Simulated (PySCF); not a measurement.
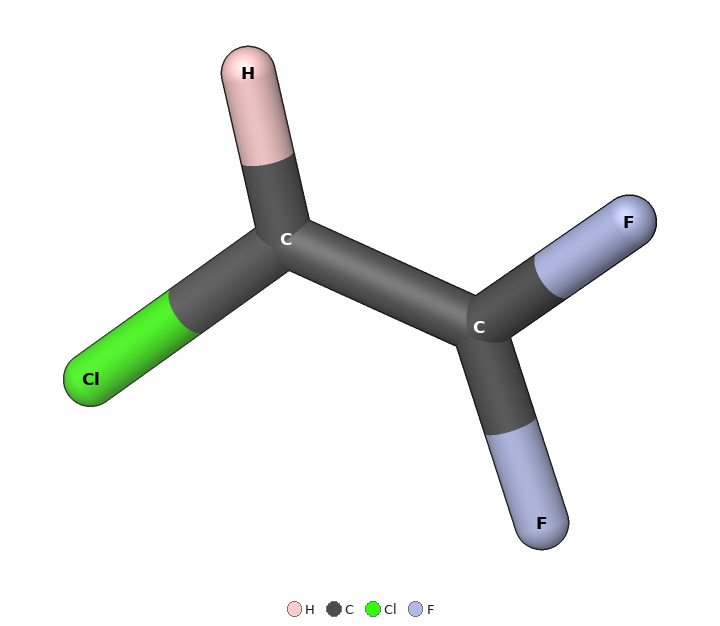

Rendered structure (stick style). Every bond is drawn as one stick, whatever its order.

The geometry was computed by an optimisation with PBE0-D3(BJ)/def2-SVP. No frequency run is at hand to confirm it as a minimum.

Describe the molecule.

It has 6 atoms: 2 carbon, 1 hydrogen, 1 chlorine and 2 fluorine (C2HClF2). The point group is Cs. All atoms lie on one plane. Coordination: 2 C trigonal planar.

More results for the same structure follow; atom numbers are the same in all pictures, views and colours differ.

## Shape

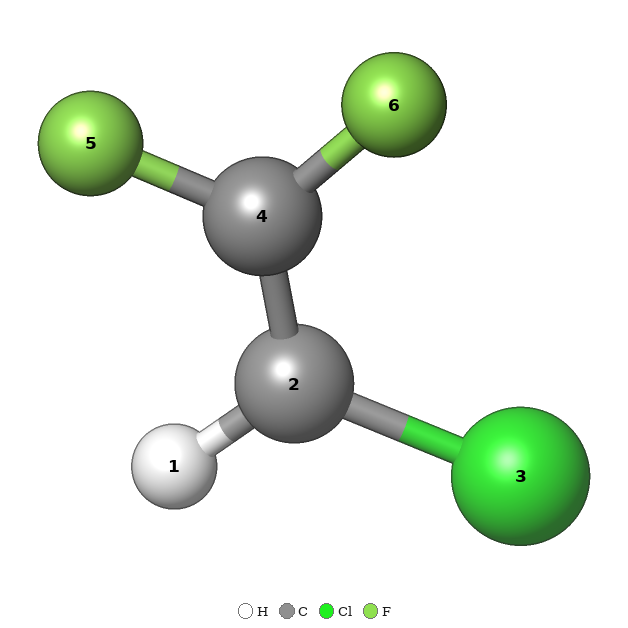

The atoms are numbered. No frequency run is at hand to confirm it as a minimum.

Estimate the angles H1–C2–Cl3, H1–C2–C4, Cl3–C2–C4, C2–C4–F5, C2–C4–F6, F5–C4–F6.

| angle | degrees |
| --- | --- |
| H1–C2–Cl3 | 117.7 |
| H1–C2–C4 | 120.0 |
| Cl3–C2–C4 | 122.3 |
| C2–C4–F5 | 123.1 |
| C2–C4–F6 | 125.5 |
| F5–C4–F6 | 111.5 |

## Dipole moment

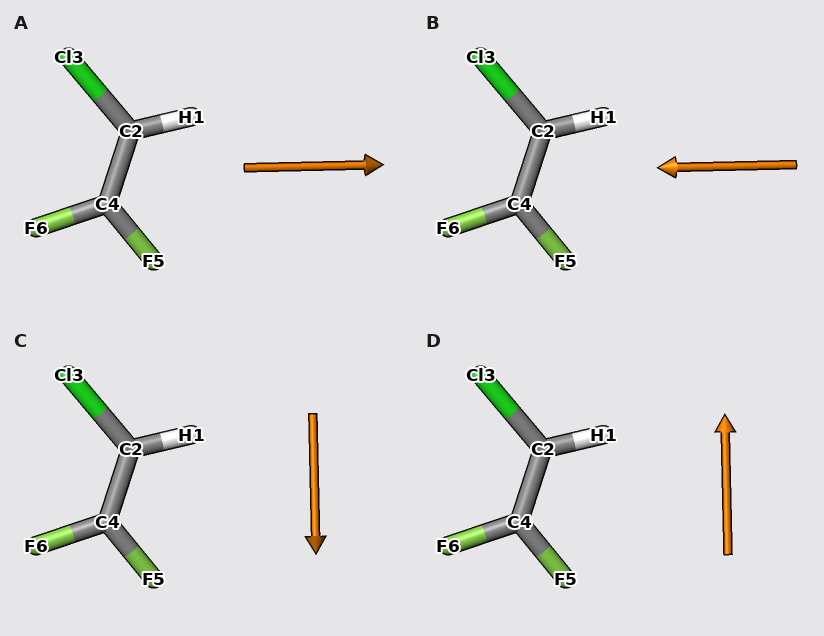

The same molecule four times, each with an arrow. No frequency run is at hand to confirm it as a minimum. Properties computed with B3LYP/pcJ-1, gas phase (PySCF 2.14.0).

**Which arrow points along the dipole moment, from the negative to the positive end?**

A. The dipole moment is 1.01 D; it points from the side of F6 to the side of H1 (the outermost atoms at the two ends).

## Spin–spin coupling

No frequency run is at hand to confirm it as a minimum. Method: B3LYP/pcJ-1 indirect spin-spin coupling, non-relativistic, gas phase (PySCF 2.14.0). Isotopes: 13C, 19F, 1H.

Give the spin–spin coupling constants of these pairs, with the number of bonds between them: H1/C2, C2/C4, C4/F5, C4/F6, H1/C4, C2/F6, C2/F5, F5/F6, H1/F5.

```
  pair  bonds apart  J (Hz)
H1, C2            1   211.2
C2, C4            1   146.0
C4, F5            1  −368.7
C4, F6            1  −369.0
H1, C4            2     8.4
C2, F6            2    26.3
C2, F5            2    57.7
F5, F6            2   −67.1
H1, F5            3    −2.3
```

Density functionals are unreliable for couplings to fluorine, so those rows may be far off.

## Quadrupole coupling

No frequency run is at hand to confirm it as a minimum. Electric field gradients from the ground-state density, B3LYP/pcJ-1 (PySCF 2.14.0), non-relativistic apart from any core potentials.

Give the largest field-gradient component, the quadrupole coupling constant and the asymmetry for 35Cl at Cl3 (Q = −81.7 mb).

```
atom  V_zz (a.u.)  e²qQ/h (MHz)     η
 Cl3        4.186         −80.4  0.06
```

The B3LYP/pcJ-1 indirect spin-spin coupling run behind this (6 atoms in its input) took 16 s of wall time on one thread (processor not recorded).
